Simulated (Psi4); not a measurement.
C₂H₃Al: single-point calculation

The run: single-point calculation of C₂H₃Al (AlH2(CCH)), SMILES [H][Al]([H])[C]#C. Method and program: CCSD/pcSseg-1, RHF (Psi4 1.11).

The geometry comes from this level: GFN2-xTB.

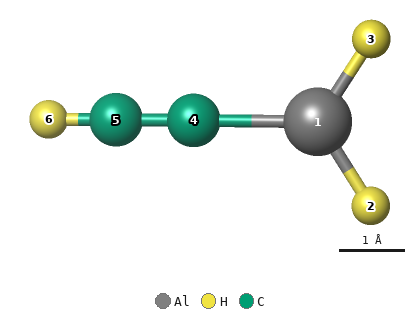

Figure 1. The structure (ball-and-stick view, seen on its broad side; atoms are numbered from 1 in the order of the input). Sticks mark near contacts. Bond lengths as drawn: Al–C 1.94 Å, Al–H 1.55 Å, C–C 1.21 Å and C–H 1.06 Å.

### Input (calc.inp)
```
memory 1600 mb

molecule {
  0 1
  Al     0.636700     1.104060     0.008270
  H      2.184640     1.168380     0.055200
  H     -0.074300     2.481620    -0.025410
  C     -0.337220    -0.577860    -0.007010
  C     -0.942540    -1.629920    -0.012640
  H     -1.467290    -2.546290    -0.018410
  units angstrom
}

set {
  basis    pcSseg-1
  scf_type pk
}

e_tot, wfn = energy('ccsd', return_wfn=True)
print_variables()
```

Hardware: 1 thread of Intel Xeon @ 2.90GHz (Ice Lake), 16 GiB of memory available, shared host.

Command:
```bash
psi4 calc.inp calc.out -n 1
```

### What the program printed
```
Psi4 1.11 release

   => Loading Basis Set <=

    Name: PCSSEG-1
    Role: ORBITAL
    Keyword: BASIS

         ---------------------------------------------------------
                                   SCF
                              RHF Reference
                        1 Threads,   1525 MiB Core
         ---------------------------------------------------------

  ==> Geometry <==

    Molecular point group: c1
    Full point group: C1

    Geometry (in Angstrom), charge = 0, multiplicity = 1:

       Center              X                  Y                   Z               Mass
    ------------   -----------------  -----------------  -----------------  -----------------
         AL           0.590961515679     1.022433800880     0.008292102161    26.981538530000
         H            2.138901515679     1.086753800880     0.055222102161     1.007825032230
         H           -0.120038484321     2.399993800880    -0.025387897839     1.007825032230
         C           -0.382958484321    -0.659486199120    -0.006987897839    12.000000000000
         C           -0.988278484321    -1.711546199120    -0.012617897839    12.000000000000
         H           -1.513028484321    -2.627916199120    -0.018387897839     1.007825032230

  Running in c1 symmetry.

  Rotational constants: A =      4.89508  B =      0.15475  C =      0.15001 [cm^-1]
  Rotational constants: A = 146750.69583  B =   4639.35811  C =   4497.18894 [MHz]
  Nuclear repulsion =   68.903994349311347

  Charge       = 0
  Multiplicity = 1
  Electrons    = 28
  Nalpha       = 14
  Nbeta        = 14

  ==> Algorithm <==

  SCF Algorithm Type is PK.
  DIIS enabled.
  MOM disabled.
  Fractional occupation disabled.
  Guess Type is SAD.
  Energy threshold   = 1.00e-08
  Density threshold  = 1.00e-08
  Integral threshold = 1.00e-12

  ==> Primary Basis <==

  Basis Set: PCSSEG-1
    Blend: PCSSEG-1
    Number of shells: 33
    Number of basis functions: 73
    Number of Cartesian functions: 76
    Spherical Harmonics?: true
    Max angular momentum: 2

  ==> Integral Setup <==

  Using in-core PK algorithm.
   Calculation information:
      Number of atoms:                   6
      Number of AO shells:              33
      Number of primitives:             68
      Number of atomic orbitals:        76
      Number of basis functions:        73

      Integral cutoff                 1.00e-12
      Number of threads:                 1

  Performing in-core PK
  Using 7298102 doubles for integral storage.
  We computed 138843 shell quartets total.
  Whereas there are 157641 unique shell quartets.

  ==> DiskJK: Disk-Based J/K Matrices <==

    J tasked:                  Yes
    K tasked:                  Yes
    wK tasked:                  No
    Memory [MiB]:             1144
    Schwarz Cutoff:          1E-12

  Minimum eigenvalue in the overlap matrix is 7.1501865548E-04.
  Reciprocal condition number of the overlap matrix is 1.7129262737E-04.
    Using symmetric orthogonalization.

  ==> Pre-Iterations <==

  SCF Guess: Superposition of Atomic Densities via on-the-fly atomic UHF (no occupation information).

   -------------------------
    Irrep   Nso     Nmo
   -------------------------
     A         73      73
   -------------------------
    Total      73      73
   -------------------------

  ==> Iterations <==

                        Total Energy        Delta E     RMS |[F,P]|

   @RHF iter SAD:  -318.07030863550165   -3.18070e+02   0.00000e+00
   @RHF iter   1:  -319.25247038758818   -1.18216e+00   4.39603e-03 ADIIS/DIIS
   @RHF iter   2:  -319.29703841998554   -4.45680e-02   1.91574e-03 ADIIS/DIIS
   @RHF iter   3:  -319.30716443531924   -1.01260e-02   4.59793e-04 ADIIS/DIIS
   @RHF iter   4:  -319.30778923834708   -6.24803e-04   1.59780e-04 ADIIS/DIIS
   @RHF iter   5:  -319.30789346454651   -1.04226e-04   2.50496e-05 DIIS
   @RHF iter   6:  -319.30789762764078   -4.16309e-06   8.30051e-06 DIIS
   @RHF iter   7:  -319.30789848481902   -8.57178e-07   3.58109e-06 DIIS
   @RHF iter   8:  -319.30789876344147   -2.78622e-07   1.52346e-06 DIIS
   @RHF iter   9:  -319.30789882366162   -6.02201e-08   2.73628e-07 DIIS
   @RHF iter  10:  -319.30789882478854   -1.12692e-09   3.81222e-08 DIIS
   @RHF iter  11:  -319.30789882480099   -1.24487e-11   4.86012e-09 DIIS
  Energy and wave function converged.

  ==> Post-Iterations <==

    Orbital Energies [Eh]
    ---------------------

    Doubly Occupied:

       1A    -58.498289     2A    -11.236013     3A    -11.209341
       4A     -4.900398     5A     -3.223908     6A     -3.221592
       7A     -3.221578     8A     -1.018350     9A     -0.741531
      10A     -0.611840    11A     -0.497289    12A     -0.442042
      13A     -0.403238    14A     -0.395529

    Virtual:

      15A      0.032235    16A      0.131788    17A      0.133132
      18A      0.148889    19A      0.176116    20A      0.185279
      21A      0.210081    22A      0.245319    23A      0.354216
      24A      0.373028    25A      0.414622    26A      0.483561
      27A      0.577813    28A      0.617085    29A      0.684335
      30A      0.684920    31A      0.709227    32A      0.736781
      33A      0.757627    34A      0.806612    35A      0.826518
      36A      0.873317    37A      0.936605    38A      1.034254
      39A      1.102123    40A      1.194522    41A      1.415963
      42A      1.543443    43A      1.717889    44A      1.718071
      45A      1.815915    46A      1.816650    47A      2.206218
      48A      2.228519    49A      2.235011    50A      2.239999
      51A      2.277283    52A      2.330838    53A      2.332365
      54A      2.354367    55A      2.501662    56A      2.519410
      57A      2.553746    58A      2.673797    59A      2.793928
      60A      2.897106    61A      3.090221    62A      3.119813
      63A      3.195658    64A      3.442639    65A      3.465830
      66A      3.716324    67A      3.736676    68A      4.097431
      69A      4.134941    70A      4.370592    71A     12.632687
      72A     12.691051    73A     12.797912

    Final Occupation by Irrep:
              A
    DOCC [    14 ]
    NA   [    14 ]
    NB   [    14 ]

  @RHF Final Energy:  -319.30789882480099

   => Energetics <=

    Nuclear Repulsion Energy =             68.9039943493113469
    One-Electron Energy =                -577.1819102818196825
    Two-Electron Energy =                 188.9700171077073207
    Total Energy =                       -319.3078988248009864

Computation Completed

Properties will be evaluated at   0.000000,   0.000000,   0.000000 [a0]

Properties computed using the SCF density matrix

 Multipole Moments:

 ------------------------------------------------------------------------------------
     Multipole            Electronic (a.u.)      Nuclear  (a.u.)        Total (a.u.)
 ------------------------------------------------------------------------------------

 L = 1.  Multiply by 2.5417464519 to convert [e a0] to [Debye]
 Dipole X            :         -0.0705441           -0.0738648           -0.1444089
 Dipole Y            :         -0.1093727           -0.1430968           -0.2524695
 Dipole Z            :         -0.0037084            0.0030403           -0.0006681
 Magnitude           :                                                    0.2908526

 ------------------------------------------------------------------------------------

	total time  =          1 seconds =       0.02 minutes
 MINTS: Wrapper to libmints.

   Calculation information:
      Number of threads:                 1
      Number of atoms:                   6
      Number of AO shells:              33
      Number of SO shells:              33
      Number of primitives:             68
      Number of atomic orbitals:        76
      Number of basis functions:        73

      Number of irreps:                  1
      Integral cutoff                 1.00e-12
      Number of functions per irrep: [  73 ]

 OEINTS: Overlap, kinetic, potential, dipole, and quadrupole integrals
         stored in file 35.

      Computing two-electron integrals...done
      Computed 2969615 non-zero two-electron integrals.
        Stored in file 33.

	Wfn Parameters:
	--------------------
	Wavefunction         = CCSD
	Number of irreps     = 1
	Number of MOs        = 73
	Number of active MOs = 73
	AO-Basis             = NONE
	Semicanonical        = false
	Reference            = RHF
	Print Level          = 1

	IRREP	# MOs	# FZDC	# DOCC	# SOCC	# VIRT	# FZVR
	-----	-----	------	------	------	------	------
	 A	   73	    0	    14	    0	    59	    0
	Transforming integrals...
	IWL integrals will be deleted.
	(OO|OO)...
	Presorting SO-basis two-electron integrals.
	Sorting File: SO Ints (nn|nn) nbuckets = 1
	Constructing frozen core operators
	Starting first half-transformation.
	Sorting half-transformed integrals.
	First half integral transformation complete.
	Starting second half-transformation.
	Two-electron integral transformation complete.
	(OO|OV)...
	Starting second half-transformation.
	Two-electron integral transformation complete.
	(OO|VV)...
	Starting second half-transformation.
	Two-electron integral transformation complete.
	(OV|OO)...
	Starting first half-transformation.
	Sorting half-transformed integrals.
	First half integral transformation complete.
	Starting second half-transformation.
	Two-electron integral transformation complete.
	(OV|OV)...
	Starting second half-transformation.
	Two-electron integral transformation complete.
	(OV|VV)...
	Starting second half-transformation.
	Two-electron integral transformation complete.
	(VV|OO)...
	Starting first half-transformation.
	Sorting half-transformed integrals.
	First half integral transformation complete.
	Starting second half-transformation.
	Two-electron integral transformation complete.
	(VV|OV)...
	Starting second half-transformation.
	Two-electron integral transformation complete.
	(VV|VV)...
	Starting second half-transformation.
	Two-electron integral transformation complete.
	Frozen core energy     =      0.00000000000000

	Size of irrep 0 of <ab|cd> integrals:     12.117 (MW) /     96.939 (MB)
	Total:                                    12.117 (MW) /     96.939 (MB)

	Size of irrep 0 of <ia|bc> integrals:      2.875 (MW) /     23.002 (MB)
	Total:                                     2.875 (MW) /     23.002 (MB)

	Size of irrep 0 of tijab amplitudes:       0.682 (MW) /      5.458 (MB)
	Total:                                     0.682 (MW) /      5.458 (MB)

	Nuclear Rep. energy          =     68.90399434931135
	SCF energy                   =   -319.30789882480099
	One-electron energy          =   -577.18191007507073
	Two-electron energy          =    188.97001690095826
	Reference energy             =   -319.30789882480110

	total time  =          2 seconds =       0.03 minutes
            **************************
            *                        *
            *        CCENERGY        *
            *                        *
            **************************

    Nuclear Rep. energy (wfn)     =   68.903994349311347
    SCF energy          (wfn)     = -319.307898824800986
    Reference energy    (file100) = -319.307898824801100

    Input parameters:
    -----------------
    Wave function   =     CCSD
    Reference wfn   =     RHF
    Brueckner       =     No
    Memory (Mbytes) =     1600.0
    Maxiter         =     50
    R_Convergence   =     1.0e-07
    E_Convergence   =     1.0e-06
    Restart         =     Yes
    DIIS            =     Yes
    AO Basis        =     NONE
    ABCD            =     NEW
    Cache Level     =     2
    Cache Type      =     LOW
    Print Level     =     1
    Num. of threads =     1
    # Amps to Print =     10
    Print MP2 Amps? =     No
    Analyze T2 Amps =     No
    Print Pair Ener =     No
    Local CC        =     No
    SCS-MP2         =     False
    SCSN-MP2        =     False
    SCS-CCSD        =     False

MP2 correlation energy -0.4234687677675656
                Solving CC Amplitude Equations
                ------------------------------
  Iter             Energy              RMS        T1Diag      D1Diag    New D1Diag    D2Diag
  ----     ---------------------    ---------   ----------  ----------  ----------   --------
     0        -0.423468767767566    0.000e+00    0.000000    0.000000    0.000000    0.159430
     1        -0.431568879605923    6.729e-02    0.007890    0.027121    0.027121    0.158350
     2        -0.445068783758847    2.602e-02    0.008363    0.027754    0.027754    0.170203
     3        -0.447787503539311    1.042e-02    0.009654    0.031778    0.031778    0.175249
     4        -0.448033863929264    3.383e-03    0.009827    0.032104    0.032104    0.177568
     5        -0.448109886335840    8.361e-04    0.009842    0.032138    0.032138    0.178045
     6        -0.448121819439072    2.766e-04    0.009832    0.032115    0.032115    0.178151
     7        -0.448123663121491    7.628e-05    0.009829    0.032113    0.032113    0.178174
     8        -0.448124455714669    2.693e-05    0.009828    0.032116    0.032116    0.178181
     9        -0.448124339954784    9.173e-06    0.009828    0.032117    0.032117    0.178181
    10        -0.448124285244401    3.694e-06    0.009828    0.032118    0.032118    0.178182
    11        -0.448124350111078    1.314e-06    0.009828    0.032118    0.032118    0.178182
    12        -0.448124337486556    4.363e-07    0.009828    0.032119    0.032119    0.178181
    13        -0.448124351534948    1.419e-07    0.009828    0.032119    0.032119    0.178181
    14        -0.448124352998348    4.701e-08    0.009828    0.032119    0.032119    0.178181

    Iterations converged.

    Largest TIA Amplitudes:
             12  12        -0.0264210028
             13  13         0.0223636391
              9   1         0.0120211727
             13  19         0.0100065562
              9   7         0.0097567282
             12  28        -0.0093025905
             13  29        -0.0092479026
             12   8        -0.0088553988
             12  21        -0.0084608544
             11  13        -0.0071996428

    Largest TIjAb Amplitudes:
     12  12   5   5        -0.0750004439
     13  13   2   2        -0.0495861998
     12  12   5  17         0.0367355132
     12  12  17   5         0.0367355132
      8   8  11  11        -0.0344247203
     12  13   5   2         0.0340462283
     13  12   2   5         0.0340462283
     12  12   0   5        -0.0329310802
     12  12   5   0        -0.0329310802
     13  13   6   6        -0.0329227247

    SCF energy       (wfn)                    = -319.307898824800986
    Reference energy (file100)                = -319.307898824801100

    Opposite-spin MP2 correlation energy      =   -0.323923394705417
    Same-spin MP2 correlation energy          =   -0.099545373062149
    Singles MP2 correlation energy            =   -0.000000000000000
    MP2 correlation energy                    =   -0.423468767767566
      * MP2 total energy                      = -319.731367592568688

    Opposite-spin CCSD correlation energy     =   -0.359276531420620
    Same-spin CCSD correlation energy         =   -0.088847821577728
    Singles CCSD correlation energy           =    0.000000000000000
    CCSD correlation energy                   =   -0.448124352998348
      * CCSD total energy                     = -319.756023177799420

  Variable Map:
  ----------------------------------------------------------------------------
  "CC D1 DIAGNOSTIC"                      =>       0.032118598325
  "CC D2 DIAGNOSTIC"                      =>       0.178181420366
  "CC NEW D1 DIAGNOSTIC"                  =>       0.032118598325
  "CC T1 DIAGNOSTIC"                      =>       0.009827906067
  "CCSD CORRELATION ENERGY"               =>      -0.448124352998
  "CCSD DOUBLES ENERGY"                   =>      -0.448124352998
  "CCSD ITERATIONS"                       =>      14.000000000000
  "CCSD OPPOSITE-SPIN CORRELATION ENERGY" =>      -0.359276531421
  "CCSD SAME-SPIN CORRELATION ENERGY"     =>      -0.088847821578
  "CCSD SINGLES ENERGY"                   =>       0.000000000000
  "CCSD TOTAL ENERGY"                     =>    -319.756023177799
  "CURRENT CORRELATION ENERGY"            =>      -0.448124352998
  "CURRENT ENERGY"                        =>    -319.756023177799
  "CURRENT REFERENCE ENERGY"              =>    -319.307898824801
  "DD SOLVATION ENERGY"                   =>       0.000000000000
  "HF KINETIC ENERGY"                     =>     319.179779523928
  "HF POTENTIAL ENERGY"                   =>    -638.487678348729
  "HF TOTAL ENERGY"                       =>    -319.307898824801
  "HF VIRIAL RATIO"                       =>       2.000401401684
  "MP2 CORRELATION ENERGY"                =>      -0.423468767768
  "MP2 DOUBLES ENERGY"                    =>      -0.423468767768
  "MP2 OPPOSITE-SPIN CORRELATION ENERGY"  =>      -0.323923394705
  "MP2 SAME-SPIN CORRELATION ENERGY"      =>      -0.099545373062
  "MP2 SINGLES ENERGY"                    =>      -0.000000000000
  "MP2 TOTAL ENERGY"                      =>    -319.731367592569
  "NUCLEAR REPULSION ENERGY"              =>      68.903994349311
  "ONE-ELECTRON ENERGY"                   =>    -577.181910281820
  "PCM POLARIZATION ENERGY"               =>       0.000000000000
  "PE ENERGY"                             =>       0.000000000000
  "SCF ITERATION ENERGY"                  =>    -319.307898824801
  "SCF ITERATIONS"                        =>      11.000000000000
  "SCF TOTAL ENERGY"                      =>    -319.307898824801
  "TWO-ELECTRON ENERGY"                   =>     188.970017107707

  Array Variable Map:
  ----------------------------------------------------------------------------
  "CURRENT DIPOLE"                        =>      -0.144408895899 ... -0.000668068861 1 by 3
  "SCF DIPOLE"                            =>      -0.144408895899 ... -0.000668068861 1 by 3
  "SCF TOTAL ENERGIES"                    =>    -318.070308635502 ... -319.307898824801 1 by 12

    Psi4 run time: 0:00:10.49
```

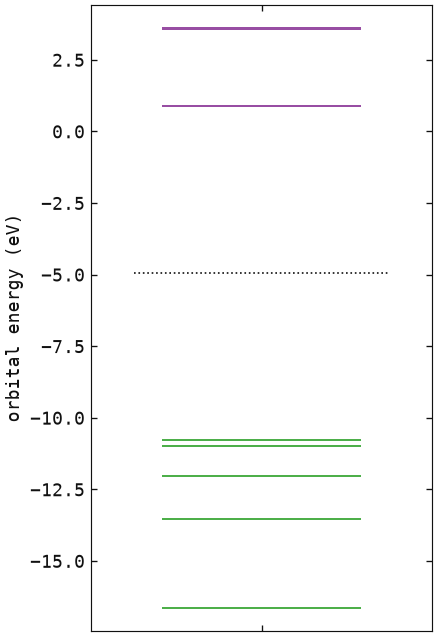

Figure 2. Orbital energies near the frontier (SCF reference); the dotted line parts filled from empty levels, and levels within 0.02 eV of each other stand side by side. Highest filled −10.76 eV, lowest empty 0.88 eV, 11.64 eV apart.

### Summary

| quantity | value |
| --- | --- |
| outcome | converged |
| total energy | −319.756023 hartree |
| SCF energy | −319.307899 hartree |
| MP2 energy | −319.731368 hartree |
| CCSD energy | −319.756023 hartree |
| correlation energy | −0.448124 hartree |
| basis functions | 73 |
| T1 diagnostic | 0.010 |
| HOMO of the SCF reference | −10.76 eV |
| LUMO of the SCF reference | 0.88 eV |
| wall time | 12 s |
| peak memory | 0.42 GiB |
